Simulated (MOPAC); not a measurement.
# C2H6BFO (SMILES COB(C)F): PM7, part 2 of 2

MOPAC 23.2.5. The steps go on from the part before.

## (3) The doublet cation: a structure relaxation at PM7

job.mop

```
PM7 CYCLES=300 DISP GNORM=0.05 UHF DOUBLET CHARGE=1 AUX(PRECISION=9) THREADS=1
C2H6BFO charge 1

C     -1.375740 +1     0.677103 +1     0.487439 +1
O     -0.309685 +1     1.245650 +1    -0.227506 +1
B      0.819893 +1     0.473443 +1    -0.526854 +1
C      1.050247 +1    -1.050575 +1    -0.130785 +1
F      1.722769 +1     1.164361 +1    -1.202081 +1
H     -1.054972 +1     0.350104 +1     1.483854 +1
H     -2.099470 +1     1.502414 +1     0.578084 +1
H     -1.825105 +1    -0.154661 +1    -0.068464 +1
H      1.043305 +1    -1.165065 +1     0.957616 +1
H      2.007666 +1    -1.428237 +1    -0.503658 +1
H      0.255142 +1    -1.677367 +1    -0.545764 +1
```

Launch:

```sh
$ mopac job.mop
```

job.out:

```text
MOPAC v23.2.5
PM7 CALCULATION RESULTS

 *  PM7        - The PM7 Hamiltonian to be used
 *  DOUBLET    - SPIN STATE DEFINED AS A DOUBLET
 *  UHF        - UNRESTRICTED HARTREE-FOCK CALCULATION
 *
 *
 *
 *                 CHARGE ON SYSTEM = +1
 *
 *
 *
 *  THREADS=1  - MULTI-THREADING NOT USED
 *  CYCLES=    - DO A MAXIMUM OF 300 STEPS
 *  GNORM      - EXIT WHEN GRADIENT NORM DROPS BELOW 0.050
 *  AUX        - OUTPUT AUXILIARY INFORMATION
 *  DISP       - PRINT DISPERSION AND HYDROGEN BOND ENERGIES
PM7 CYCLES=300 DISP GNORM=0.05 UHF DOUBLET CHARGE=1 AUX(PRECISION=9) THREADS=1
 C2H6BFO charge 1

   ATOM   CHEMICAL          X               Y               Z
  NUMBER   SYMBOL      (ANGSTROMS)     (ANGSTROMS)     (ANGSTROMS)

     1       C         -1.37574000  *   0.67710300  *   0.48743900  *
     2       O         -0.30968500  *   1.24565000  *  -0.22750600  *
     3       B          0.81989300  *   0.47344300  *  -0.52685400  *
     4       C          1.05024700  *  -1.05057500  *  -0.13078500  *
     5       F          1.72276900  *   1.16436100  *  -1.20208100  *
     6       H         -1.05497200  *   0.35010400  *   1.48385400  *
     7       H         -2.09947000  *   1.50241400  *   0.57808400  *
     8       H         -1.82510500  *  -0.15466100  *  -0.06846400  *
     9       H          1.04330500  *  -1.16506500  *   0.95761600  *
    10       H          2.00766600  *  -1.42823700  *  -0.50365800  *
    11       H          0.25514200  *  -1.67736700  *  -0.54576400  *

          CARTESIAN COORDINATES

    NO.       ATOM           X           Y           Z

     1         C         -1.3757      0.6771      0.4874
     2         O         -0.3097      1.2456     -0.2275
     3         B          0.8199      0.4734     -0.5269
     4         C          1.0502     -1.0506     -0.1308
     5         F          1.7228      1.1644     -1.2021
     6         H         -1.0550      0.3501      1.4839
     7         H         -2.0995      1.5024      0.5781
     8         H         -1.8251     -0.1547     -0.0685
     9         H          1.0433     -1.1651      0.9576
    10         H          2.0077     -1.4282     -0.5037
    11         H          0.2551     -1.6774     -0.5458

           Empirical Formula: C2 H6 O B F  =    11 atoms

      MOLECULAR POINT GROUP   :   Cs

 DOUBLET STATE CALCULATION

          UHF CALCULATION, NO. OF ALPHA ELECTRONS =   15
                           NO. OF BETA  ELECTRONS =   14

          Geometry optimization using EF

          DIAGONAL MATRIX USED AS START HESSIAN

 CYCLE:     1 TIME:   0.020 TIME LEFT:  2.00D  GRAD.:   124.897 HEAT:  79.50205
 CYCLE:     2 TIME:   0.008 TIME LEFT:  2.00D  GRAD.:    72.175 HEAT:  74.12203
 CYCLE:     3 TIME:   0.004 TIME LEFT:  2.00D  GRAD.:    75.241 HEAT:  71.80110
 CYCLE:     4 TIME:   0.004 TIME LEFT:  2.00D  GRAD.:    62.356 HEAT:  70.61367
 CYCLE:     5 TIME:   0.008 TIME LEFT:  2.00D  GRAD.:    55.797 HEAT:  69.35399
 CYCLE:     6 TIME:   0.004 TIME LEFT:  2.00D  GRAD.:    44.094 HEAT:  68.56167
 CYCLE:     7 TIME:   0.004 TIME LEFT:  2.00D  GRAD.:    20.986 HEAT:  67.60807
 CYCLE:     8 TIME:   0.004 TIME LEFT:  2.00D  GRAD.:    20.544 HEAT:  67.30073
 CYCLE:     9 TIME:   0.004 TIME LEFT:  2.00D  GRAD.:    16.054 HEAT:  66.84498
 CYCLE:    10 TIME:   0.004 TIME LEFT:  2.00D  GRAD.:    14.115 HEAT:  66.31371
[... 95 lines of further cycles ...]
 CYCLE:   106 TIME:   0.004 TIME LEFT:  2.00D  GRAD.:     0.237 HEAT:  56.00668
 CYCLE:   107 TIME:   0.008 TIME LEFT:  2.00D  GRAD.:     0.245 HEAT:  56.00658
 CYCLE:   108 TIME:   0.004 TIME LEFT:  2.00D  GRAD.:     0.361 HEAT:  56.00662
 CYCLE:   109 TIME:   0.008 TIME LEFT:  2.00D  GRAD.:     0.109 HEAT:  56.00647
 CYCLE:   110 TIME:   0.004 TIME LEFT:  2.00D  GRAD.:     0.099 HEAT:  56.00639
 CYCLE:   111 TIME:   0.004 TIME LEFT:  2.00D  GRAD.:     0.107 HEAT:  56.00633
 CYCLE:   112 TIME:   0.008 TIME LEFT:  2.00D  GRAD.:     0.058 HEAT:  56.00637
 CYCLE:   113 TIME:   0.004 TIME LEFT:  2.00D  GRAD.:     0.076 HEAT:  56.00643
 CYCLE:   114 TIME:   0.008 TIME LEFT:  2.00D  GRAD.:     0.315 HEAT:  56.00704
 CYCLE:   115 TIME:   0.004 TIME LEFT:  2.00D  GRAD.:     0.046 HEAT:  56.00682

     GRADIENT =  0.04564 IS LESS THAN CUTOFF =  0.05000

 -------------------------------------------------------------------------------
 PM7 CYCLES=300 DISP GNORM=0.05 UHF DOUBLET CHARGE=1 AUX(PRECISION=9) THREADS=1
 C2H6BFO charge 1

     GEOMETRY OPTIMISED USING EIGENVECTOR FOLLOWING (EF).
     SCF FIELD WAS ACHIEVED

                              PM7 CALCULATION

          FINAL HEAT OF FORMATION =         56.00682 KCAL/MOL =     234.33252 KJ/MOL

          TOTAL ENERGY            =     -26230.91961 KCAL/MOL = ELECTRONIC ENERGY + CORE-CORE REPULSION
          ENERGY OF ATOMS         =      26287.43360 KCAL/MOL
                              SUM =         56.51399 KCAL/MOL
          DISPERSION ENERGY       =         -0.50717 KCAL/MOL
                              SUM =         56.00682 KCAL/MOL = FINAL HEAT OF FORMATION

          TOTAL ENERGY            =      -1137.48033 EV
          ELECTRONIC ENERGY       =      -3310.29459 EV
          CORE-CORE REPULSION     =       2172.81426 EV
          COSMO AREA              =        115.50 SQUARE ANGSTROMS
          COSMO VOLUME            =         99.21 CUBIC ANGSTROMS

          GRADIENT NORM           =          0.04564          =       0.01376 PER ATOM
          IONIZATION POTENTIAL    =         17.134782 EV
          ALPHA SOMO LUMO (EV)    =        -17.229 -5.856
          BETA  SOMO LUMO (EV)    =        -17.135 -8.503
          NO. OF ALPHA ELECTRONS  =         15
          NO. OF BETA  ELECTRONS  =         14
          MOLECULAR WEIGHT        =         75.8772         POINT GROUP:  C1

          MOLECULAR DIMENSIONS (Angstroms)

            Atom       Atom       Distance
            H    10    H     7     5.23165
            H     6    F     5     3.30693
            O     2    H    11     1.83790

          SCF CALCULATIONS        =        126

          WALL-CLOCK TIME         =      0.621 SECONDS
          COMPUTATION TIME        =      0.507 SECONDS

   ATOM   CHEMICAL          X               Y               Z
  NUMBER   SYMBOL      (ANGSTROMS)     (ANGSTROMS)     (ANGSTROMS)

     1       C         -1.39316165  *   1.04340008  *   0.24922442  *
     2       O         -0.08943474  *   0.90139338  *   0.54639868  *
     3       B          0.84038042  *   0.26515991  *  -0.51193956  *
     4       C          1.38455747  *  -1.11231417  *  -0.08557739  *
     5       F          1.02329931  *   1.03297486  *  -1.52302977  *
     6       H         -1.98888630  *   0.61146818  *   1.11170252  *
     7       H         -1.62067574  *   2.15102482  *   0.42300201  *
     8       H         -1.75771968  *   0.70678444  *  -0.73337005  *
     9       H          0.97285387  *  -1.52326009  *   0.84733881  *
    10       H          2.48774800  *  -1.06669449  *   0.05251531  *
    11       H          1.23151744  *  -1.87935774  *  -0.87206313  *

                             CARTESIAN COORDINATES

   1    C       -1.393161647     1.043400081     0.249224421
   2    O       -0.089434740     0.901393379     0.546398677
   3    B        0.840380418     0.265159906    -0.511939556
   4    C        1.384557468    -1.112314167    -0.085577395
   5    F        1.023299309     1.032974857    -1.523029768
   6    H       -1.988886297     0.611468178     1.111702519
   7    H       -1.620675740     2.151024824     0.423002013
   8    H       -1.757719676     0.706784443    -0.733370047
   9    H        0.972853874    -1.523260087     0.847338808
  10    H        2.487748002    -1.066694487     0.052515310
  11    H        1.231517444    -1.879357740    -0.872063130

           Empirical Formula: C2 H6 O B F  =    11 atoms

      MOLECULAR POINT GROUP   :   C1

          ALPHA EIGENVALUES
 -46.02773 -39.19462 -30.84185 -29.36415 -24.26851 -22.91901 -22.56865 -21.70846
 -20.97709 -20.85104 -18.99293 -18.27430 -18.24081 -18.13861 -17.22885  -5.85557
  -5.15065  -2.83814  -2.20473  -1.56529  -1.47430  -0.72653  -0.31343   0.94321
   1.02558   2.29442

           BETA EIGENVALUES
 -46.01483 -36.23873 -30.02940 -29.27103 -23.91991 -22.16006 -21.76272 -21.20231
 -20.81276 -20.54286 -18.62984 -18.23938 -18.11224 -17.13478  -8.50297  -5.76531
  -4.62981  -2.45738  -2.13499  -1.46669  -1.15425  -0.59030  -0.26007   0.95190
   1.02936   2.29630

              NET ATOMIC CHARGES AND DIPOLE CONTRIBUTIONS

  ATOM NO.   TYPE          CHARGE      No. of ELECS.   s-Pop       p-Pop
    1          C          -0.270265        4.2703     1.10928     3.16099
    2          O           0.011928        5.9881     1.86333     4.12475
    3          B           0.715735        2.2843     0.76865     1.51562
    4          C          -0.584499        4.5845     1.05801     3.52649
    5          F          -0.220194        7.2202     1.93888     5.28132
    6          H           0.258005        0.7420     0.74200
    7          H           0.274468        0.7255     0.72553
    8          H           0.196305        0.8037     0.80369
    9          H           0.187848        0.8122     0.81215
   10          H           0.218479        0.7815     0.78152
   11          H           0.212191        0.7878     0.78781
 DIPOLE           X         Y         Z       TOTAL
 POINT-CHG.    -3.458    -0.731     2.425     4.286
 HYBRID         0.075     0.546    -0.110     0.562
 SUM           -3.382    -0.185     2.315     4.103

          ATOMIC ORBITAL ELECTRON POPULATIONS

     Atom    s        px        py        pz
    1  C   1.10928   0.83490   1.13706   1.18903
    2  O   1.86333   1.26251   1.28367   1.57856
    3  B   0.76865   0.37979   0.66120   0.47463
    4  C   1.05801   1.20131   1.12335   1.20184
    5  F   1.93888   1.88811   1.75610   1.63711
    6  H   0.74200
    7  H   0.72553
    8  H   0.80369
    9  H   0.81215
   10  H   0.78152
   11  H   0.78781

                    (SZ)    =    0.500000
                    (S**2)  =    0.757301

          ATOMIC ORBITAL SPIN POPULATIONS

    Atom   Total    s     px     py     pz
         Atomic
    1  C  0.0389 -0.009 -0.034  0.077  0.005
    2  O  0.7987  0.024  0.046  0.629  0.100
    3  B -0.0397 -0.006 -0.009 -0.014 -0.010
    4  C  0.0264  0.003  0.009  0.014  0.001
    5  F  0.0038 -0.000 -0.001  0.001  0.004
    6  H  0.0745  0.074
    7  H  0.1006  0.101
    8  H -0.0021 -0.002
    9  H -0.0013 -0.001
   10  H  0.0015  0.001
   11  H -0.0011 -0.001

 *                    *
 * JOB ENDED NORMALLY *
 *                    *

 TOTAL JOB TIME:             0.63 SECONDS

 == MOPAC DONE ==
```

Run time: 0.67 s. Hardware: 1 thread of Intel Xeon Platinum 8259CL at 2.50GHz (Skylake/Cascade Lake), shared host.

Step by step:

```tsv
step	energy from the first frame kept (eV)	largest force (eV/Å)
0	0.0000	3.8082
5	-0.4744	1.0985
10	-0.5844	0.2474
15	-0.7738	0.5499
20	-0.9042	0.2202
25	-0.9367	0.1320
30	-0.9602	0.1547
35	-0.9858	0.0974
40	-0.9996	0.1972
45	-1.0048	0.0562
50	-1.0080	0.0488
55	-1.0111	0.0760
60	-1.0133	0.0456
65	-1.0136	0.0140
70	-1.0137	0.0133
75	-1.0143	0.0211
80	-1.0156	0.1108
85	-1.0172	0.0618
90	-1.0184	0.0480
95	-1.0187	0.0056
100	-1.0188	0.0227
105	-1.0189	0.0045
110	-1.0189	0.0023
114	-1.0188	0.0011
```

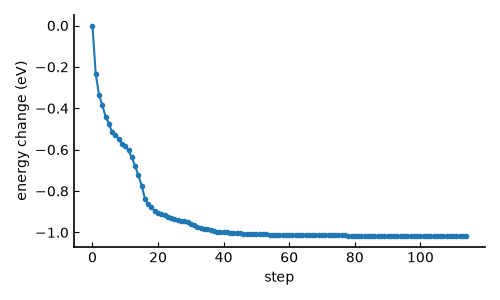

Energy along the run.

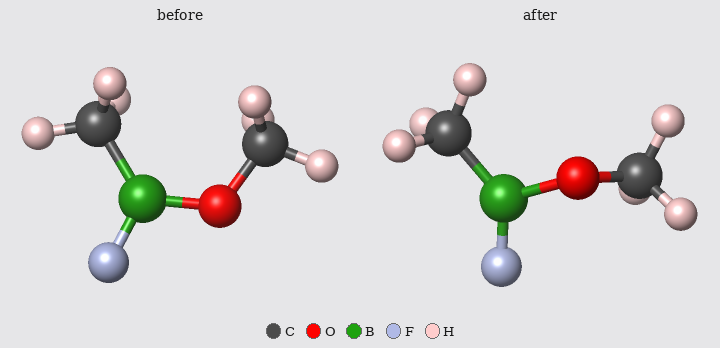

Before and after, at one scale.

After the run. Bond lengths: C1–O2 1.345 Å, O2–B3 1.546 Å, B3–C4 1.541 Å, B3–F5 1.283 Å, C1–H6 1.134 Å, C1–H7 1.144 Å, C1–H8 1.101 Å, C4–H9 1.099 Å, C4–H10 1.113 Å, C4–H11 1.109 Å. Some angles: C1–O2–B3 118.4°, O2–B3–C4 113.0°, O2–B3–F5 112.3°, C4–B3–F5 134.6°, O2–C1–H6 107.5°, O2–C1–H7 105.2°, O2–C1–H8 119.1°, B3–C4–H9 115.9°, B3–C4–H10 110.3°, B3–C4–H11 111.9°.

## (4) Results

What follows sums up all 2 parts.

At PM7:

```
                                                               quantity            value
                                    run 1, PM7: total energy at the end     -42.16077 Eh
                                              run 1, PM7: dipole moment           3.26 D
                                                run 1, PM7: HOMO energy        -11.09 eV
                                                run 1, PM7: LUMO energy         -0.02 eV
                                              run 1, PM7: HOMO–LUMO gap         11.07 eV
                                          run 1, PM7: dispersion energy     -1.96 kJ/mol
                                          run 1, PM7: heat of formation  -169.3 kcal/mol
                                doublet cation: total energy at the end     -41.80163 Eh
                             doublet cation: HOMO energy (over α and β)        -17.14 eV
                             doublet cation: LUMO energy (over α and β)         -8.50 eV
                                      doublet cation: dispersion energy     -2.12 kJ/mol
                                      doublet cation: heat of formation    56.0 kcal/mol
                                                   doublet cation: ⟨S²⟩            0.757
adiabatic ionisation energy (to the doublet cation, no zero-point term)         9.771 eV
```

The adiabatic ionisation energy (to the doublet cation, no zero-point term) is 9.77 eV (225 kcal/mol). The optimisation (run 1, PM7) took 106 steps and changed the energy by -0.133 eV. The optimisation (doublet cation) took 114 steps and changed the energy by -1.019 eV.
